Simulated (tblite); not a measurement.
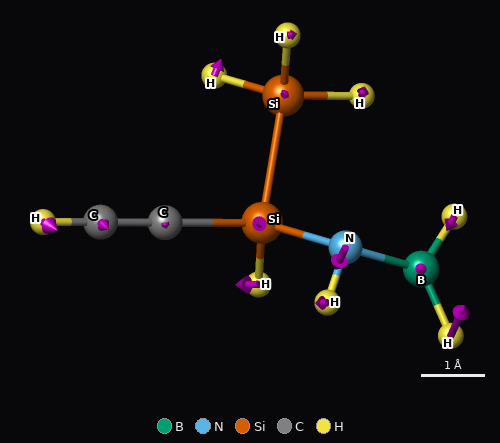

This is a relaxation of C$_{2}$H$_{8}$BNSi$_{2}$. The starting structure is drawn; purple arrows show the displacements, at their true length. The two geometries are superimposed by the best rigid fit.

A ball-and-stick model, seen at a tilt.

All numbers below come from GFN2-xTB geometry optimisation, gas phase in tblite 0.8.0. 

**Which element moves most?**

Hydrogen: up to 1.01 Å, against 0.60 Å for nitrogen.

**What happened in the run?**

An H atom moves most after the best rigid fit: 1.01 Å. Largest moves by element: H 1.01 Å, N 0.60 Å, Si 0.30 Å, C 0.23 Å, B 0.17 Å. Among the contacts that change: B–N 1.516 → 1.390 Å, Si–Si 2.251 → 2.312 Å, C–Si 1.804 → 1.859 Å, H–N 1.057 → 1.010 Å. Among the angles between lasting bonds that change: B–N–Si 107.8° → 129.3°, B–N–H 106.6° → 116.5°, Si–N–H 105.7° → 114.1°. Over 82 geometry steps the energy falls by 20.7 kcal/mol. The run took 0.87 s on 1 thread of Arm Neoverse N1 (shared host).
